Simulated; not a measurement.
# Gate voltage at the highest density: 2H-MoSSe under Sc2CCl2 MXene, AA'

A layer charged from two gates alike needs a voltage that grows with the carrier density; the slope is e over the total capacitance.

Set-up. Plane waves with PAW datasets (the program's set soft_2), PBE-D3(BJ); isolated slab, charged sheets 6 Å from the outer atoms behind model barriers, atoms held, Fermi-Dirac smearing of 0.05 eV. The voltage is that of the gates (their mean) against the layer's Fermi level, from the uncharged case, which has a gap of 0.49 eV.

| run | added electrons (10¹³ per cm²) | gate voltage (V) |
| --- | --- | --- |
| run 1 | −1.00 | −0.69 |
| run 2 | −2.00 | −1.21 |
| run 3 | −4.00 | −2.19 |
| run 4 | −7.00 | −3.65 |
| run 5 | −11.00 | ? |

Q: Estimate the withheld value from the rows shown.

A least-squares line through the 4 rows shown has slope 0.4919 and intercept −0.2133; no row lies more than 0.02 V off it. The capacitance is 1.602/0.4919 = 3.26 µF/cm², against 2.95 µF/cm² for plates 6 Å apart in vacuum on both sides; it is the larger, as where the added charge has its centre outside the outer atoms (not examined here). The intercept is mostly the shift of the Fermi level from inside the gap to the band edge. At −11.00 it gives 0.4919 × (−11.00) + (−0.2133) = −5.62 V, beyond the rows fitted. Rounding and scatter of the rows alone allow about ±0.038 V there.

The run itself gives −5.58 V: a miss of +0.04 V, or 0.7 % of the value. The capacitance rises a little towards the highest density.

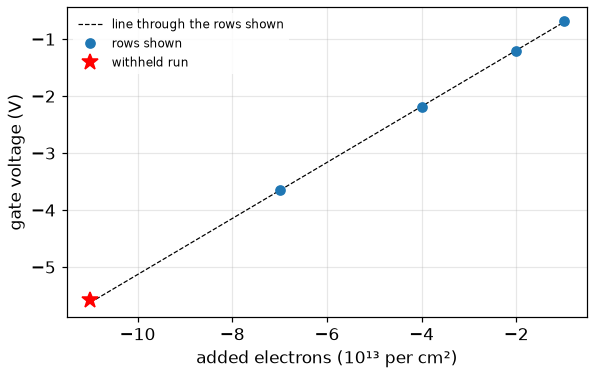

The fit and the withheld run.

**Limits.** The gates are model sheets, not atoms, and low densities sample few k-points.

Measured cost of this study's runs, whether or not they are used above (PBE-D3(BJ), Sc2MoCSeSCl2, 8 atoms, cutoff 420 eV), all on 4 threads of Arm Neoverse V2, shared host:

| run | charge | k-mesh | wall time |
| --- | --- | --- | --- |
| cell relaxation | 0 | 12×12×1 | 99 s |
| SCF, bands and DOS | 0 | 36×36×1 | 2.7 min |
| SCF | +0.009612 | 36×36×1 | 3 min |
| SCF | +0.019222 | 36×36×1 | 2.8 min |
| SCF | +0.038444 | 36×36×1 | 2.8 min |
| SCF | +0.067278 | 36×36×1 | 2.9 min |
| SCF | +0.105724 | 36×36×1 | 2.7 min |
| SCF, bands and DOS | -0.019222 | 36×36×1 | 3.1 min |
| SCF, bands and DOS | -0.057668 | 36×36×1 | 3.2 min |
